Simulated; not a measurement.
```sh
dft run in.yaml --threads 2 --pin off --events-out ev --progress --plain --max-ram 4352MiB
```

```yaml
crystal:
  periodic: [false, false, false]
  atoms:
    - {symbol: Cl, position_ang: [-2.382009, 0.636272, -0.219430]}
    - {symbol: C, position_ang: [-0.730269, 0.410891, -0.170033]}
    - {symbol: C, position_ang: [0.543611, 0.974199, -0.340708]}
    - {symbol: C, position_ang: [0.310105, -0.370714, 0.042234]}
    - {symbol: H, position_ang: [0.747438, -1.321718, 0.307921]}
basis:
  gaussian: {orbitals: def2-TZVPP}
hamiltonian: {xc: r2scan, dispersion: d4}
```

Describe the molecule in this file.

Formula C3HCl. The point group is Cs. All atoms lie on one plane.

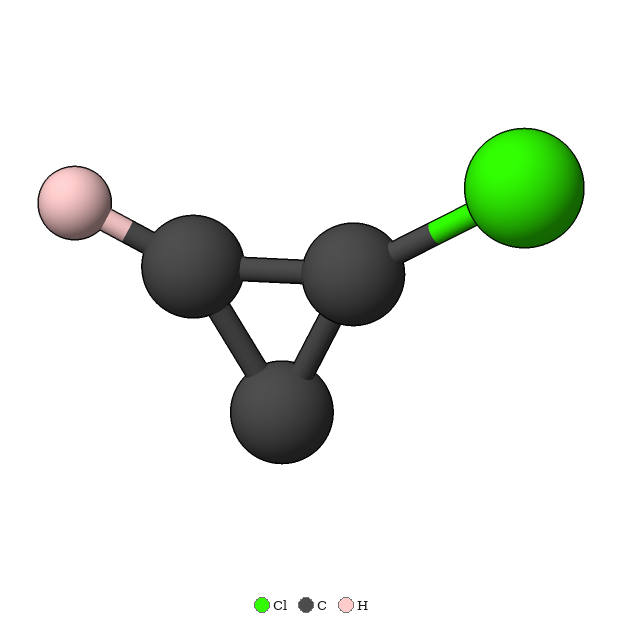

The r2SCAN-D4/def2-TZVPP run behind this (5 atoms in its input) took 3.1 s of wall time on 2 threads of Arm Neoverse V1. The host was shared with other jobs. The program was a development build.
